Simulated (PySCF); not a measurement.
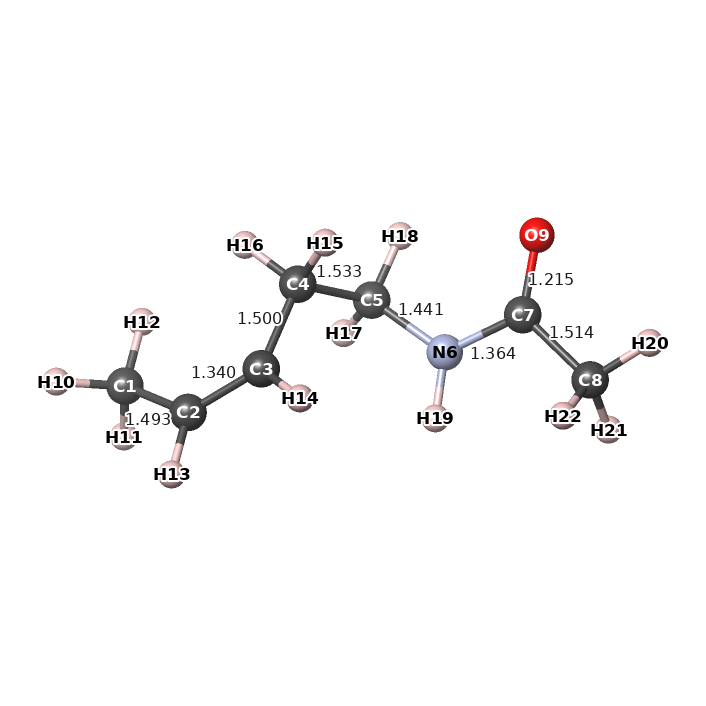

Bond lengths are marked in Å; every bond is drawn as one stick. The computed structure is the end point of a PBE0-D3(BJ)/def2-SVP optimisation. No frequency run is at hand to confirm it as a minimum.

Which of the marked bonds are single, double, triple or aromatic?

C1–C2 single; C2–C3 double; C3–C4 single; C4–C5 single; C5–N6 single; N6–C7 single; C7–C8 single; C7–O9 double.

Write the SMILES.

C/C=C\CCNC(C)=O

Time and hardware: the PBE0-D3(BJ)/def2-SVP geometry optimisation behind this (22 atoms in its input) took 3.2 min (wall time) on one thread (processor not recorded).
